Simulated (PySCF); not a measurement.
**C5H6F2NOS (SMILES C[n+]1csc(OC(F)F)c1) (charge +1): density, localisation and related maps**

The calculation's input:

```
{"job": {"kind": "nmr", "xc": "PBE0", "basis": "pcSseg-1"}, "charge": 1, "multiplicity": 1}
C     -2.772491    -0.246718     0.305226
N     -1.399547     0.108361     0.046817
C     -0.999558     1.304505    -0.334854
S      0.673506     1.430902    -0.548228
C      0.837118    -0.238832    -0.081727
O      2.000126    -0.912265    -0.020208
C      3.171639    -0.214414    -0.142632
F      3.251064     0.734656     0.803556
F      3.215052     0.433302    -1.319275
C     -0.381535    -0.781441     0.199404
H     -3.034794    -1.147064    -0.250259
H     -3.433493     0.563186     0.005788
H     -2.913078    -0.444552     1.369174
H     -1.671778     2.127960    -0.496803
H      4.012927    -0.914982    -0.058594
H     -0.562756    -1.793659     0.511205
```

Launched as:

```sh
OMP_NUM_THREADS=1 python probes_run.py task.json out
```

Geometry: GFN2-xTB.

Level of theory: PBE0/pcSseg-1, SCF density, gas phase, non-relativistic in PySCF.

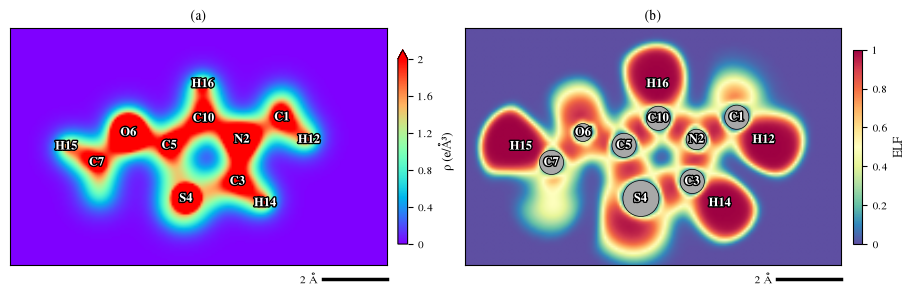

Figure 1. (a) electron density; (b) ELF on the plane of atoms S4, C3 and H14. Grey discs cover the atomic cores in the ELF map.

### What does the map show?

The plane passes through C, N, S, O and H nuclei. C–N (1.32 Å): the density is about 2.5 e/Å³ at the midpoint; the ELF peaks at about 0.90 between the atoms: localised, covalent bonding. C–O (1.35 Å): the density is about 2.4 e/Å³ at the midpoint, with its minimum of 2 e/Å³ about 0.5 Å from C; the ELF peaks at about 0.90 between the atoms (a polar covalent bond). C–C (1.36 Å): the density is about 2.2 e/Å³ at the midpoint; the ELF peaks at about 0.95 between the atoms: a covalent bond. C–S (1.69 Å): the density is about 1.5 e/Å³ at the midpoint; the ELF peaks at about 0.90 between the atoms (a covalent bond). C–H (1.07 Å): ρ is about 2.1 e/Å³ halfway; the ELF climbs to about 1 towards the hydrogen, as it does in any bond to H: an ordinary covalent bond to hydrogen. The ELF also peaks beside S4 and O6, away from the bonds: lone-pair regions.

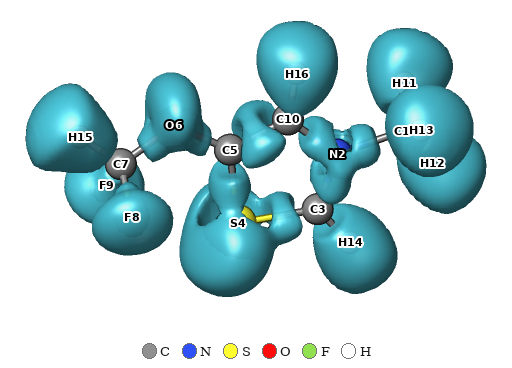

Figure 2. Isosurface of the ELF at 0.75 (cyan), seen at a tilt. Core shells and regions of very low density are left out.

### What do the ELF domains correspond to?

The ELF exceeds this value in one region between bonded C–C atoms (shared pairs), six regions around hydrogen nuclei, two regions on F in which the atom's valence shell and bonds are merged, one region on N in which the atom's valence shell and bonds are merged, one region on O in which the atom's valence shell and bonds are merged and one region on S in which the atom's valence shell and bonds are merged. Along the contacts the grid gives the following. C–F (1.34 Å): the ELF peaks at about 0.85 between the atoms; a polar covalent bond.

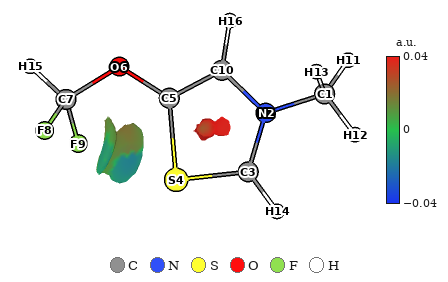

Figure 3. Non-covalent interaction (NCI) plot: the surface where the reduced density gradient is 0.6, for densities under 0.05 a.u., coloured by sign(λ₂)ρ; seen at a tilt.

### Identify the weak interactions.

Between S4 on one side and F9 on the other: a weak contact, attractive (blue-green) on one side and crowded (olive to red) on the other; inside the ring or cage of N2, C3, S4, C5 and C10: steric crowding (red).

Cost: the PBE0/pcSseg-1 NMR shielding run behind this (16 atoms in its input) needed 23 s (wall time) on one thread of AMD EPYC 9R45, with a peak memory of 0.92 GiB. The host was shared with other jobs, which can slow a run.
